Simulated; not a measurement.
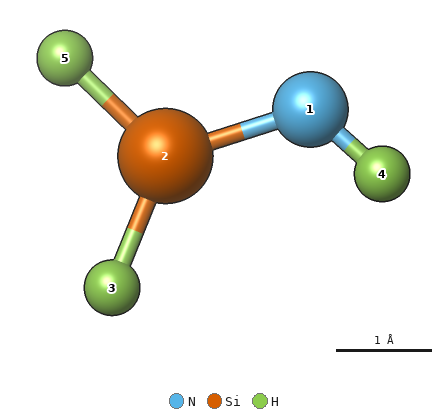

Figure 1. The structure (ball-and-stick view, seen on its broad side; atoms are numbered from 1 in the order of the input).

## Single-point calculation, with input and output: SiNH$_{3}$

The run: single-point calculation of SiNH$_{3}$. Method and program: CAM-B3LYP/def2-TZVPP, RKS.

The geometry was optimised with PBE0/def2-SVP.

Output:
```
Functional definition: CAM-B3LYP
  name "CAM-B3LYP"
  parameter alpha = 0.19
  parameter beta = 0.46
  parameter omega = 0.33/bohr
  parameter ac = 0.81
  exchange = (1 - alpha - beta)*b88_x + beta*b88_x_sr(omega) + alpha*exact_x + beta*exact_x_lr(omega)
  correlation = (1 - ac)*vwn5_c + ac*lyp_c
623 factors; their error is unknown
165 factors; integrals over basis functions are off by at most 1.7e-5 eV
mean field evaluation 1: about -9406.9835 eV, gradient 6.5e1 eV
mean field evaluation 2: about -9380.6908 eV, gradient 1.1e2 eV
mean field evaluation 4: about -9415.5894 eV, gradient 1.9e0 eV
mean field evaluation 8: about -9415.6081 eV, gradient 1.8e-1 eV
mean field -9415.60819117 eV, -346.0172188972 hartree, gradient 2.4e-5 eV, S^2 0.000000; 0 other end points of the search recorded, 0 dependent functions left out
reference -9415.60828939 eV, -346.0172225066 hartree; 12, 12 occupied and 103, 103 virtual orbitals, 623 factors
Total energy: -9415.60828939 eV, -346.0172225066 hartree
```

This output came from the following input.

The input:
```yaml
crystal:
  periodic: [false, false, false]
  atoms:
    - {symbol: "N", position_ang: [1.002196, 0.261171, 0.129371]}
    - {symbol: Si, position_ang: [-0.582360, 0.463188, -0.011863]}
    - {symbol: H, position_ang: [-1.547273, -0.179771, -0.959190]}
    - {symbol: H, position_ang: [1.494830, -0.385996, -0.483791]}
    - {symbol: H, position_ang: [-1.248193, 1.418108, 0.906774]}
basis:
  gaussian:
    orbitals: def2-TZVPP
hamiltonian:
  xc: {name: CAM-B3LYP}
```

Run as:
```bash
dft run molecule.yaml --threads 1 --pin off --max-ram 3480MiB --events-out events.jsonl --progress --plain --runs-dir runs
```

Results in brief:

```csv
quantity,value
outcome,converged
total energy,−346.017223 hartree
basis functions,115
SCF solution under orbital rotations,stable
hardware,"1 thread of Arm Neoverse V2, 112 GiB of memory available, shared host"
wall time,1.5 s
peak memory,0.15 GiB
```
